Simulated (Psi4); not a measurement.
# Single-point calculation, with input and output: CO

- system: CO, SMILES [C-]#[O+]
- method: PBE/cc-pVDZ, RKS (Psi4 1.11)

The geometry comes from this level: PBE0-D4/def2-TZVP.

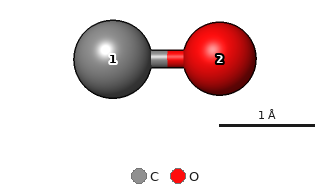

*The input geometry (ball-and-stick view, seen at a tilt; atoms are numbered from 1 in the order of the input).*

Bond lengths as drawn: C–O 1.12 Å.

### The input (job.dat)
```
memory 1.6 GB

molecule {
  0 1
  C      0.90687957    -0.29309652     0.46714030
  O     -0.90687957     0.29309652    -0.46714030
  units au
  symmetry c1
}

set globals {
  puream               true
  scf_type             pk
  dft_radial_points    15
  dft_spherical_points 26
}

E, wfn = energy('pbe/cc-pVDZ', return_wfn=True)
```

Command:
```bash
psi4 job.dat job.out -n 1
```

### Log
```
Psi4 1.11 release

   => Loading Basis Set <=

    Name: CC-PVDZ
    Role: ORBITAL
    Keyword: BASIS

         ---------------------------------------------------------
                                   SCF
                              RKS Reference
                        1 Threads,   1525 MiB Core
         ---------------------------------------------------------

  ==> Geometry <==

    Molecular point group: c1
    Full point group: C_inf_v

    Geometry (in Bohr), charge = 0, multiplicity = 1:

       Center              X                  Y                   Z               Mass
    ------------   -----------------  -----------------  -----------------  -----------------
         C           -0.000000000000    -0.000000000000     1.212855892648    12.000000000000
         O            0.000000000000     0.000000000000    -0.909931128608    15.994914619570

  Running in c1 symmetry.

  Rotational constants: A = ************  B =      1.94849  C =      1.94849 [cm^-1]
  Rotational constants: A = ************  B =  58414.15000  C =  58414.15000 [MHz]
  Nuclear repulsion =   22.611783245024760

  Charge       = 0
  Multiplicity = 1
  Electrons    = 14
  Nalpha       = 7
  Nbeta        = 7

  ==> Algorithm <==

  SCF Algorithm Type is PK.
  DIIS enabled.
  MOM disabled.
  Fractional occupation disabled.
  Guess Type is SAD.
  Energy threshold   = 1.00e-06
  Density threshold  = 1.00e-06
  Integral threshold = 1.00e-12

  ==> Primary Basis <==

  Basis Set: CC-PVDZ
    Blend: CC-PVDZ
    Number of shells: 12
    Number of basis functions: 28
    Number of Cartesian functions: 30
    Spherical Harmonics?: true
    Max angular momentum: 2

  ==> DFT Potential <==

   => LibXC <=

    Version 7.1.2

   => Composite Functional: PBE <=

    PBE GGA Exchange-Correlation Functional

    Deriv               =              1
    GGA                 =           TRUE
    Meta                =          FALSE

    Exchange Hybrid     =          FALSE
    MP2 Hybrid          =          FALSE

   => Exchange Functionals <=

    1.0000     XC_GGA_X_PBE

   => Correlation Functionals <=

    1.0000     XC_GGA_C_PBE

   => LibXC Density Thresholds  <==

    XC_GGA_C_PBE:  1.00E-12
    XC_GGA_X_PBE:  1.00E-15

   => Molecular Quadrature <=

    Radial Scheme          =       TREUTLER
    Pruning Scheme         =           NONE
    Nuclear Scheme         =       TREUTLER

    Blocking Scheme        =         OCTREE
    BS radius alpha        =              1
    Pruning alpha          =              1
    Radial Points          =             15
    Spherical Points       =             26
    Total Points           =            768
    Total Blocks           =             10
    Max Points             =             98
    Max Functions          =             28
    Weights Tolerance      =       1.00E-15

  ==> Integral Setup <==

  Using in-core PK algorithm.
   Calculation information:
      Number of atoms:                   2
      Number of AO shells:              12
      Number of primitives:             44
      Number of atomic orbitals:        30
      Number of basis functions:        28

      Integral cutoff                 1.00e-12
      Number of threads:                 1

  Performing in-core PK
  Using 165242 doubles for integral storage.
  We computed 3081 shell quartets total.
  Whereas there are 3081 unique shell quartets.

  ==> DiskJK: Disk-Based J/K Matrices <==

    J tasked:                  Yes
    K tasked:                   No
    wK tasked:                  No
    Memory [MiB]:             1143
    Schwarz Cutoff:          1E-12

  Cached 100.0% of DFT collocation blocks in 0.001 [GiB].

  Minimum eigenvalue in the overlap matrix is 2.1599240577E-02.
  Reciprocal condition number of the overlap matrix is 7.0705719913E-03.
    Using symmetric orthogonalization.

  ==> Pre-Iterations <==

  SCF Guess: Superposition of Atomic Densities via on-the-fly atomic UHF (no occupation information).

   -------------------------
    Irrep   Nso     Nmo
   -------------------------
     A         28      28
   -------------------------
    Total      28      28
   -------------------------

  ==> Iterations <==

                        Total Energy        Delta E     RMS |[F,P]|

   @RKS iter SAD:  -112.81636065660911   -1.12816e+02   0.00000e+00
   @RKS iter   1:  -113.15225048300269   -3.35890e-01   1.26800e-02 ADIIS/DIIS
   @RKS iter   2:  -113.07549298189056    7.67575e-02   2.11015e-02 ADIIS/DIIS
   @RKS iter   3:  -113.18269837514346   -1.07205e-01   7.90044e-03 ADIIS/DIIS
   @RKS iter   4:  -113.20482003683730   -2.21217e-02   7.83402e-04 ADIIS/DIIS
   @RKS iter   5:  -113.20501135735239   -1.91321e-04   9.36358e-05 DIIS
   @RKS iter   6:  -113.20501427158118   -2.91423e-06   1.74635e-05 DIIS
   @RKS iter   7:  -113.20501436786573   -9.62846e-08   6.34064e-07 DIIS
  Energy and wave function converged.

  ==> Post-Iterations <==

   Electrons on quadrature grid:
      Ntotal   =   14.0233481096 ; deviation = 2.335e-02

    Orbital Energies [Eh]
    ---------------------

    Doubly Occupied:

       1A    -18.872141     2A    -10.004603     3A     -1.073345
       4A     -0.511644     5A     -0.426441     6A     -0.426441
       7A     -0.316747

    Virtual:

       8A     -0.054906     9A     -0.054906    10A      0.232401
      11A      0.429761    12A      0.429761    13A      0.517951
      14A      0.703305    15A      0.779106    16A      0.883668
      17A      0.883668    18A      1.039440    19A      1.044592
      20A      1.220427    21A      1.220427    22A      1.592103
      23A      1.892286    24A      2.464541    25A      2.494092
      26A      2.984474    27A      2.984474    28A      3.362057

    Final Occupation by Irrep:
              A
    DOCC [     7 ]
    NA   [     7 ]
    NB   [     7 ]

  @RKS Final Energy:  -113.20501436786573

   => Energetics <=

    Nuclear Repulsion Energy =             22.6117832450247604
    One-Electron Energy =                -198.5084521944994549
    Two-Electron Energy =                  76.4797915818958245
    DFT Exchange-Correlation Energy =     -13.7881370002868504
    Empirical Dispersion Energy =           0.0000000000000000
    VV10 Nonlocal Energy =                  0.0000000000000000
    Total Energy =                       -113.2050143678657292

Computation Completed

Properties will be evaluated at   0.000000,   0.000000,   0.000000 [a0]

Properties computed using the SCF density matrix

 Multipole Moments:

 ------------------------------------------------------------------------------------
     Multipole            Electronic (a.u.)      Nuclear  (a.u.)        Total (a.u.)
 ------------------------------------------------------------------------------------

 L = 1.  Multiply by 2.5417464519 to convert [e a0] to [Debye]
 Dipole X            :         -0.0000000            0.0000000           -0.0000000
 Dipole Y            :         -0.0000000            0.0000000           -0.0000000
 Dipole Z            :         -0.1381811           -0.0023137           -0.1404947
 Magnitude           :                                                    0.1404947

 ------------------------------------------------------------------------------------

	total time  =          1 seconds =       0.02 minutes

    Psi4 run time: 0:00:00.79
```

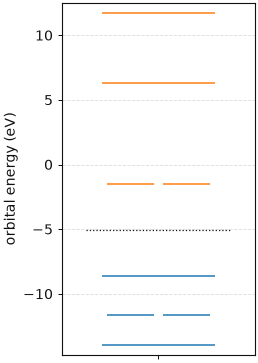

*Orbital energies near the frontier; the dotted line parts filled from empty levels, and levels within 0.02 eV of each other stand side by side.*

Highest filled −8.62 eV, lowest empty −1.49 eV, 7.13 eV apart.

### Summary

```csv
quantity,value
outcome,converged
total energy,−113.205014 hartree
basis functions,28
HOMO,−8.62 eV
LUMO,−1.49 eV
dipole moment,0.36 D
hardware,"1 thread of Intel Xeon @ 2.50GHz (Skylake/Cascade Lake), 64 GiB of memory available, shared host"
wall time,2.1 s
peak memory,0.21 GiB
```

### Notes

These settings are looser than, or depart from, a standard set-up, so the numbers are not reference values for this system.
